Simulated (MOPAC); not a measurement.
# MNDO run of GaNH2ClF (SMILES [NH2][Ga]([F])[Cl])

What is the vertical ionisation energy of GaNH2ClF at MNDO? 

Program for the calculation: MOPAC 23.2.5.

12 further runs of the same task are left out: 12 set aside as unsound or not needed.

## (1) The system as given

The species is GaNH2ClF (6 atoms), meant as a singlet with charge 0. SMILES: `[NH2][Ga]([F])[Cl]`. The shape was relaxed beforehand at MNDO.

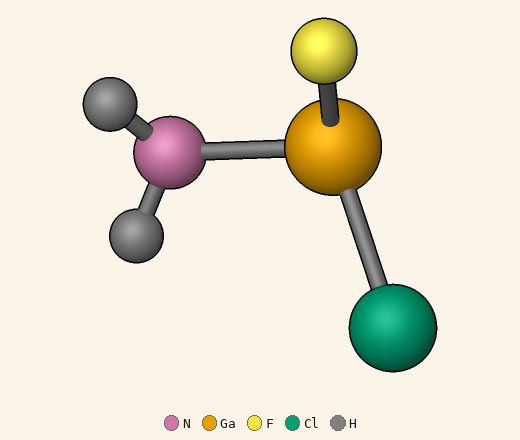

Viewed from a chosen angle; nitrogen pink, gallium amber, fluorine yellow, chlorine teal, hydrogen grey.

## (2) Vibrational wavenumbers at MNDO

The input, job.mop:

```
force thermo(200,600,200) singlet mndo aux(precision=6) threads=1
frequencies of ClFGaH2N
[NH2][Ga]([F])[Cl]
N     -0.244866 +1     0.971444 +1     0.008586 +1
Ga     0.573469 +1    -0.695721 +1    -0.351976 +1
F      1.358703 +1    -1.158421 +1     1.249735 +1
Cl    -0.927372 +1    -2.109117 +1    -0.923049 +1
H     -0.105176 +1     1.326583 +1     0.926039 +1
H     -1.212775 +1     1.026619 +1    -0.210728 +1
```

Launch:

```console
mopac job.mop
```

job.out:

```text
MOPAC v23.2.5
MNDO CALCULATION RESULTS
[...]
           Empirical Formula: H2 N Ga F Cl  =     6 atoms
      MOLECULAR POINT GROUP   :   C1
[...]
 DIPOLE           X         Y         Z       TOTAL
 POINT-CHG.    -1.349    -1.929    -3.410     4.144
 HYBRID        -0.530     0.332     0.462     0.778
 SUM           -1.880    -1.597    -2.948     3.844
          GRADIENT NORM =   0.00721
[...]
          ZERO POINT ENERGY      19.132 KCAL/MOL
[...]
 FREQUENCY           140.62         N 1 -- Ga2         +44.6% (237.3%)      2.8%
[...]
 FREQUENCY           149.25         N 1 -- Ga2         +41.4% (285.4%)      9.6%
[...]
 FREQUENCY           863.72         N 1 -- H 5         +50.7% ( 94.2%)      8.8%
[...]
 FREQUENCY          1762.80         N 1 -- H 5         +48.3% ( 57.8%)      3.0%
[...]
 FREQUENCY          3633.62         N 1 -- H 6         +57.4% ( 77.3%)     97.6%
[...]
 FREQUENCY          3666.15         N 1 -- H 5         +58.1% ( 75.3%)     98.3%
[...]
   TEMP. (K)   PARTITION FUNCTION   H.O.F.    ENTHALPY  HEAT CAPACITY ENTROPY
                                   KCAL/MOL   CAL/MOLE    CAL/K/MOL  CAL/K/MOL
 298.00  VIB.     0.1077D+02                  1831.5563    11.5365    10.8694
         ROT.     0.1566D+06                   888.2803     2.9808    26.7504
         INT.     0.1686D+07                  2719.8366    14.5173    37.6198
         TRA.     0.1605D+28                  1480.4672     4.9680    40.7232
         TOT.                      -40.832    4200.3038    19.4853    78.3429
 200.00  VIB.     0.3842D+01                   838.9126     8.5683     6.8696
         ROT.     0.8609D+05                   596.1613     2.9808    25.5617
[...]
           FORCE CONSTANT IN CARTESIAN COORDINATES (Millidynes/A)
    ATOM   CHEMICAL       X               Y               Z
   NUMBER   SYMBOL  FORCE CONSTANT  FORCE CONSTANT  FORCE CONSTANT
      1       N        7.452170        8.444161        4.684537
      2      Ga        5.092291        5.426742        2.918168
      3       F        0.470356        4.315971        0.116938
      4      Cl        0.547982        0.909513        2.579695
      5       H        1.979817        6.163314        0.518594
      6       H        1.944737        2.779448        3.879497
[...]
 * JOB ENDED NORMALLY *
[...]
```

Wall time 0.08 s (1 thread of Arm Neoverse V1, shared host).

## (3) The doublet cation: the energy at MNDO

The input, run.mop:

```
MNDO DOUBLET CHARGE=1 DISP 1SCF AUX(PRECISION=9) THREADS=1


N     -0.244866 +1     0.971444 +1     0.008586 +1
Ga     0.573469 +1    -0.695721 +1    -0.351976 +1
F      1.358703 +1    -1.158421 +1     1.249735 +1
Cl    -0.927372 +1    -2.109117 +1    -0.923049 +1
H     -0.105176 +1     1.326583 +1     0.926039 +1
H     -1.212775 +1     1.026619 +1    -0.210728 +1
```

Launch:

```console
mopac run.mop
```

run.out:

```text
MOPAC v23.2.5
MNDO CALCULATION RESULTS
[...]
           Empirical Formula: H2 N Ga F Cl  =     6 atoms
      MOLECULAR POINT GROUP   :   C1
[...]
     SCF FIELD WAS ACHIEVED
[...]
                              SUM =        183.43376 KCAL/MOL = FINAL HEAT OF FORMATION
          TOTAL ENERGY            =      -1118.94875 EV
          ELECTRONIC ENERGY       =      -2243.10490 EV
          CORE-CORE REPULSION     =       1124.15616 EV
          COSMO AREA              =        113.48 SQUARE ANGSTROMS
          COSMO VOLUME            =         98.96 CUBIC ANGSTROMS
          IONIZATION POTENTIAL    =         17.495946 EV
          ALPHA SOMO LUMO (EV)    =        -17.537 -9.366
          BETA  SOMO LUMO (EV)    =        -17.496 -9.542
          NO. OF ALPHA ELECTRONS  =         12
          NO. OF BETA  ELECTRONS  =         11
          MOLECULAR WEIGHT        =        140.2089         POINT GROUP:  C1
[...]
                             CARTESIAN COORDINATES
   1    N       -0.244866000     0.971444000     0.008586000
   2   Ga        0.573469000    -0.695721000    -0.351976000
   3    F        1.358703000    -1.158421000     1.249735000
   4   Cl       -0.927372000    -2.109117000    -0.923049000
   5    H       -0.105176000     1.326583000     0.926039000
   6    H       -1.212775000     1.026619000    -0.210728000
           Empirical Formula: H2 N Ga F Cl  =     6 atoms
      MOLECULAR POINT GROUP   :   C1
[...]
              NET ATOMIC CHARGES AND DIPOLE CONTRIBUTIONS
  ATOM NO.   TYPE          CHARGE      No. of ELECS.   s-Pop       p-Pop
    1          N          -0.047754        5.0478     1.59593     3.45182
    2         Ga           1.274192        1.7258     0.11839     1.60742
    3          F          -0.403829        7.4038     1.89738     5.50645
    4         Cl          -0.221899        7.2219     1.97884     5.24306
    5          H           0.202911        0.7971     0.79709
    6          H           0.196378        0.8036     0.80362
 DIPOLE           X         Y         Z       TOTAL
 POINT-CHG.    -0.293     6.706    -1.773     6.942
 HYBRID        -0.011     0.745     0.143     0.759
 SUM           -0.304     7.451    -1.630     7.633
[...]
                    (S**2)  =    0.757851
[...]
 * JOB ENDED NORMALLY *
[...]
```

Wall time 0.02 s (1 thread of Arm Neoverse V1, shared host).

## (4) What came out

Level: MNDO.

| quantity | value |
| --- | --- |
| run 2, MNDO: heat of formation | -40.8 kcal/mol |
| run 2, MNDO: lowest harmonic wavenumber | 141 cm⁻¹ |
| run 2, MNDO: highest harmonic wavenumber | 3666 cm⁻¹ |
| run 2, MNDO: zero-point energy | 80.0 kJ/mol |
| doublet cation: total energy | -41.12061 Eh |
| doublet cation: HOMO energy (over α and β) | -17.50 eV |
| doublet cation: LUMO energy (over α and β) | -9.54 eV |
| doublet cation: heat of formation | 183.4 kcal/mol |
| doublet cation: ⟨S²⟩ | 0.758 |
| vertical ionisation energy (to the doublet cation) | 9.725 eV |

What this shows: Removing an electron at fixed nuclei costs 9.73 eV (224 kcal/mol). All 12 modes (run 2, MNDO) are real, so the shape is a minimum at this level.
